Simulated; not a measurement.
CH5Sn: geometry relaxation

System: CH5Sn, multiplicity 2.
Method: wB97X-V/def2-SVP, UKS, core potentials def2-SVP.

Figures and captions count atoms from 1; the log counts them from 0 in places.

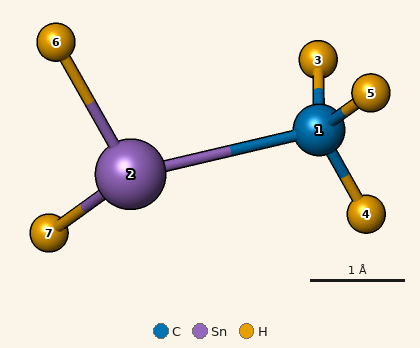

The input geometry (ball-and-stick view, seen at a tilt; atoms are numbered from 1 in the order of the input). Sticks mark near contacts. Bond lengths as drawn: C–H 1.09 Å, C–Sn 2.14 Å and H–Sn 1.71 Å.

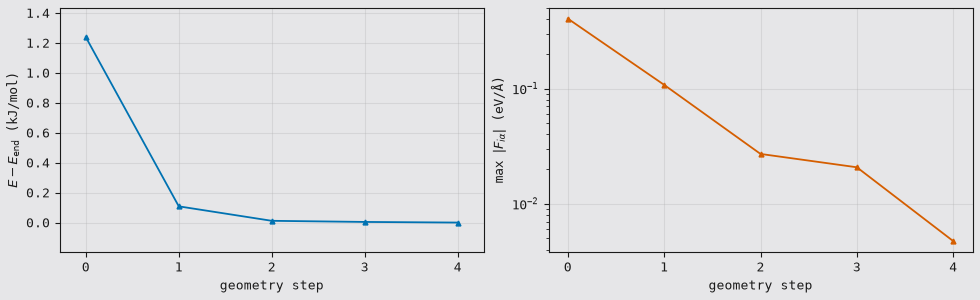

Progress of the relaxation, step by step (the first geometry is step 0 here and step 1 in the log).

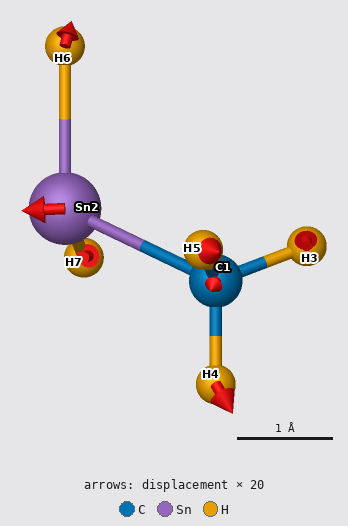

The starting structure with the displacements as red arrows, magnified 20 times (ball-and-stick view, seen at a tilt). The two geometries are laid on each other by the best rigid fit. Sn2 moves most after the best rigid fit: 0.023 Å. Largest moves by element: Sn 0.023 Å, H 0.020 Å, C 0.009 Å. Distances before and after: C1–Sn2 2.140 → 2.161 Å, Sn2–H6 1.709 → 1.724 Å, C1–H3 1.090 → 1.102 Å. The energy falls by 1.24 kJ/mol in 4 geometry steps. Largest force component: 0.41 eV/Å at the start, 0.0047 eV/Å at the end. (Atoms are counted from 1 in the order of the input.)

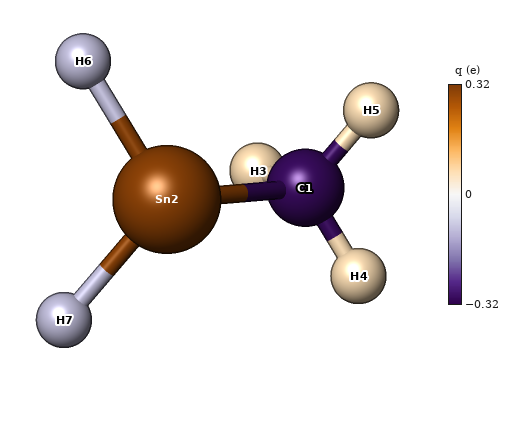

Mulliken charges, as the colour of each atom (ball-and-stick view, seen at a tilt; atoms are numbered from 1 in the order of the input). By element: C −0.30, Sn +0.30 and H −0.10 to +0.07 e.

These pictures come from the run below.

**Input**
```yaml
crystal:
  periodic: [false, false, false]
  atoms:
    - {symbol: C, position_ang: [1.094500, 0.367400, -0.110600]}
    - {symbol: Sn, position_ang: [-0.919400, -0.329100, 0.082100]}
    - {symbol: H, position_ang: [1.300500, 0.627700, -1.148800]}
    - {symbol: H, position_ang: [1.789300, -0.411200, 0.204000]}
    - {symbol: H, position_ang: [1.244600, 1.249200, 0.512300]}
    - {symbol: H, position_ang: [-2.012000, 0.886800, -0.417500]}
    - {symbol: H, position_ang: [-1.156700, -1.716400, -0.887800]}
basis:
  gaussian:
    orbitals: def2-SVP
magnetization:
  spin_polarized: true
  initial_magnetization: 1
hamiltonian:
  xc: {name: wB97X-V}
relax: {}
```

Launch command:
```bash
dft run run.yaml --threads 1 --pin off --max-ram 3480MiB --events-out events.jsonl --progress --plain --runs-dir runs
```

**Log**
```
The last accepted step is kept in runs//last_step.txt (removed where the run ends without a failure and the disk answers)
Functional definition: wB97X-V
  name "wB97X-V"
  parameter omega = 0.3/bohr
  parameter cx = 0.167
  parameter cx1 = 0.603
  parameter cx2 = 1.194
  parameter css0 = 0.556
  parameter css1 = -0.257
  parameter cos0 = 1.219
  parameter cos1 = -1.850
  parameter b = 6.0
  parameter c = 0.01
  exchange = spin_sum(e_x_unif_sr(omega)*poly(b97_u_x, 1 - cx, cx1, cx2)) + cx*exact_x_sr(omega) + exact_x_lr(omega)
  correlation = spin_sum(e_c_pw_same_spin*poly(b97_u_same, css0, css1))
      + integral(e_c_pw_opposite_spin*poly(b97_u_opposite, cos0, cos1)) + vv10(b, c)
810 factors; integrals over basis functions are off by at most 3.1e-4 eV
251 factors; integrals over basis functions are off by at most 5.4e-7 eV
mean field evaluation 1: about -6944.4722 eV, gradient 2.1e1 eV
mean field evaluation 2: about -6945.3987 eV, gradient 1.6e1 eV
mean field evaluation 4: about -6946.7137 eV, gradient 3.1e-1 eV
mean field evaluation 8: about -6946.7244 eV, gradient 1.8e-2 eV
mean field evaluation 16: about -6946.7244 eV, gradient 4.4e-5 eV
mean field -6946.72435967 eV, -255.2874115591 hartree, gradient 4.4e-5 eV, S^2 0.751197; 0 other end points of the search recorded, 0 dependent functions left out
the calculation of the forces begins
reference -6946.72435878 eV, -255.2874115263 hartree; 17, 16 occupied and 48, 49 virtual orbitals, 810 factors
relax step   1: F+E_penalty+E_count = -6946.72435967 eV  Δ(F+E_penalty+E_count) = +0.000e0 eV  max|allowed force component| = 4.050e-1 eV/Å  Δτ_max = 0.0000 Å  (28 SCF iters, accepted)
these checks for a lower state are left out or cut short: starts, cluster_reference, orbital_swaps, neighbouring_geometries, increment
810 factors; integrals over basis functions are off by at most 3.3e-4 eV
251 factors; integrals over basis functions are off by at most 5.4e-7 eV
mean field -6946.73607255 eV, -255.2878419993 hartree, gradient 6.5e-5 eV, S^2 0.751306; 0 other end points of the search recorded, 0 dependent functions left out
the calculation of the forces begins
reference -6946.73607161 eV, -255.2878419650 hartree; 17, 16 occupied and 48, 49 virtual orbitals, 810 factors
relax step   2: F+E_penalty+E_count = -6946.73607255 eV  Δ(F+E_penalty+E_count) = -1.171e-2 eV  max|allowed force component| = 1.077e-1 eV/Å  Δτ_max = 0.0244 Å  (31 SCF iters, accepted)
these checks for a lower state are left out or cut short: starts, cluster_reference, orbital_swaps, neighbouring_geometries, increment
810 factors; integrals over basis functions are off by at most 3.3e-4 eV
251 factors; integrals over basis functions are off by at most 5.4e-7 eV
mean field -6946.73707539 eV, -255.2878788531 hartree, gradient 1.2e-5 eV, S^2 0.751291; 0 other end points of the search recorded, 0 dependent functions left out
the calculation of the forces begins
reference -6946.73707446 eV, -255.2878788189 hartree; 17, 16 occupied and 48, 49 virtual orbitals, 810 factors
relax step   3: F+E_penalty+E_count = -6946.73707539 eV  Δ(F+E_penalty+E_count) = -1.003e-3 eV  max|allowed force component| = 2.705e-2 eV/Å  Δτ_max = 0.0117 Å  (27 SCF iters, accepted)
these checks for a lower state are left out or cut short: starts, cluster_reference, orbital_swaps, neighbouring_geometries, increment
810 factors; integrals over basis functions are off by at most 3.4e-4 eV
251 factors; integrals over basis functions are off by at most 5.4e-7 eV
mean field evaluation 32: about -6946.7372 eV, gradient 1.5e-4 eV
mean field -6946.73715270 eV, -255.2878816942 hartree, gradient 1.2e-5 eV, S^2 0.751282; 0 other end points of the search recorded, 0 dependent functions left out
the calculation of the forces begins
reference -6946.73715177 eV, -255.2878816601 hartree; 17, 16 occupied and 48, 49 virtual orbitals, 810 factors
relax step   4: F+E_penalty+E_count = -6946.73715270 eV  Δ(F+E_penalty+E_count) = -7.731e-5 eV  max|allowed force component| = 2.071e-2 eV/Å  Δτ_max = 0.0043 Å  (28 SCF iters, accepted)
these checks for a lower state are left out or cut short: starts, cluster_reference, orbital_swaps, neighbouring_geometries, increment
810 factors; integrals over basis functions are off by at most 3.3e-4 eV
251 factors; integrals over basis functions are off by at most 5.4e-7 eV
mean field -6946.73719585 eV, -255.2878832798 hartree, gradient 5.6e-5 eV, S^2 0.751285; 0 other end points of the search recorded, 0 dependent functions left out
the calculation of the forces begins
reference -6946.73719492 eV, -255.2878832457 hartree; 17, 16 occupied and 48, 49 virtual orbitals, 810 factors
relax step   5: F+E_penalty+E_count = -6946.73719585 eV  Δ(F+E_penalty+E_count) = -4.315e-5 eV  max|allowed force component| = 4.732e-3 eV/Å  Δτ_max = 0.0027 Å  (24 SCF iters, accepted)
810 factors; integrals over basis functions are off by at most 3.3e-4 eV
251 factors; integrals over basis functions are off by at most 5.4e-7 eV
mean field -6946.73719585 eV, -255.2878832798 hartree, gradient 5.6e-5 eV, S^2 0.751285; 1 other end points of the search recorded, 0 dependent functions left out
the calculation of the forces begins
reference -6946.73719492 eV, -255.2878832457 hartree; 17, 16 occupied and 48, 49 virtual orbitals, 810 factors
Total energy: -6946.73719492 eV, -255.2878832457 hartree
Atom 0 at     1.099186     0.367491    -0.102902 Å, force    -0.004732    -0.001724     0.001441 eV/Å
Atom 1 at    -0.933693    -0.336963     0.098477 Å, force     0.001395     0.000248    -0.000106 eV/Å
Atom 2 at     1.289436     0.624859    -1.157568 Å, force     0.002051     0.000755    -0.001151 eV/Å
Atom 3 at     1.808685    -0.414023     0.207268 Å, force     0.001264    -0.000914    -0.000370 eV/Å
Atom 4 at     1.258644     1.262251     0.517043 Å, force     0.000426     0.001645    -0.000060 eV/Å
Atom 5 at    -2.020647     0.893660    -0.427157 Å, force    -0.000176    -0.000048     0.000182 eV/Å
Atom 6 at    -1.160811    -1.722875    -0.901461 Å, force    -0.000227     0.000037     0.000063 eV/Å
Dipole moment:     0.143181     0.038090     0.049677 e Å
```

**Trajectory as extended XYZ (Å, eV, eV/Å), 5 frames, from step=1 to step=5**
```
7
Properties=species:S:1:pos:R:3:forces:R:3 step=1 energy=-6946.72436
C     1.0945    0.3674   -0.1106   -0.1116  -0.0493   0.0800
Sn   -0.9194   -0.3291    0.0821   -0.1435  -0.0863   0.2188
H     1.3005    0.6277   -1.1488    0.0716   0.0989  -0.4050
H     1.7893   -0.4112    0.2040    0.2482  -0.2474   0.1005
H     1.2446    1.2492    0.5123    0.0700   0.2938   0.1990
H    -2.0120    0.8868   -0.4175   -0.1128   0.1336  -0.0713
H    -1.1567   -1.7164   -0.8878   -0.0220  -0.1434  -0.1219
7
Properties=species:S:1:pos:R:3:forces:R:3 step=2 energy=-6946.73607
C     1.1025    0.3685   -0.1024   -0.1077  -0.0392   0.0244
Sn   -0.9342   -0.3372    0.0996   -0.0198   0.0055  -0.0692
H     1.2928    0.6258   -1.1539    0.0111   0.0224  -0.1019
H     1.8119   -0.4102    0.2066    0.0424  -0.0726   0.0239
H     1.2638    1.2610    0.5163   -0.0051   0.0705   0.0499
H    -2.0288    0.8945   -0.4290    0.0597  -0.0548   0.0253
H    -1.1671   -1.7280   -0.9035    0.0195   0.0682   0.0476
7
Properties=species:S:1:pos:R:3:forces:R:3 step=3 energy=-6946.73708
C     1.0980    0.3674   -0.1044   -0.0081  -0.0073   0.0271
Sn   -0.9343   -0.3376    0.1013    0.0114   0.0078  -0.0245
H     1.2894    0.6253   -1.1587   -0.0045  -0.0012  -0.0021
H     1.8060   -0.4151    0.2068    0.0089   0.0058  -0.0035
H     1.2559    1.2614    0.5170    0.0103   0.0021  -0.0044
H    -2.0173    0.8953   -0.4271   -0.0091  -0.0031   0.0038
H    -1.1571   -1.7223   -0.9013   -0.0089  -0.0040   0.0035
7
Properties=species:S:1:pos:R:3:forces:R:3 step=4 energy=-6946.73715
C     1.0995    0.3674   -0.1018   -0.0007   0.0011  -0.0075
Sn   -0.9334   -0.3366    0.0972   -0.0013  -0.0042   0.0207
H     1.2869    0.6240   -1.1573    0.0115   0.0030   0.0032
H     1.8099   -0.4138    0.2074   -0.0053   0.0017  -0.0025
H     1.2599    1.2628    0.5173   -0.0038  -0.0034  -0.0035
H    -2.0208    0.8932   -0.4275   -0.0019   0.0062  -0.0041
H    -1.1612   -1.7225   -0.9016    0.0015  -0.0043  -0.0062
7
Properties=species:S:1:pos:R:3:forces:R:3 step=5 energy=-6946.73720
C     1.0992    0.3675   -0.1029   -0.0047  -0.0017   0.0014
Sn   -0.9337   -0.3370    0.0985    0.0014   0.0002  -0.0001
H     1.2894    0.6249   -1.1576    0.0021   0.0008  -0.0012
H     1.8087   -0.4140    0.2073    0.0013  -0.0009  -0.0004
H     1.2586    1.2623    0.5170    0.0004   0.0016  -0.0001
H    -2.0206    0.8937   -0.4272   -0.0002   0.0000   0.0002
H    -1.1608   -1.7229   -0.9015   -0.0002   0.0000   0.0001
```

**Summary**

| quantity | value |
| --- | --- |
| outcome | converged |
| total energy | −255.287883 hartree |
| basis functions | 65 |
| largest force | 0.005 eV/Å |
| ⟨S²⟩ | 0.751 |
| SCF solution under orbital rotations | stable |
| dipole moment | 0.75 D |
| hardware | 1 thread of Arm Neoverse N1, 24 GiB of memory available, shared host |
| wall time | 1.8 min |
| peak memory | 0.26 GiB |
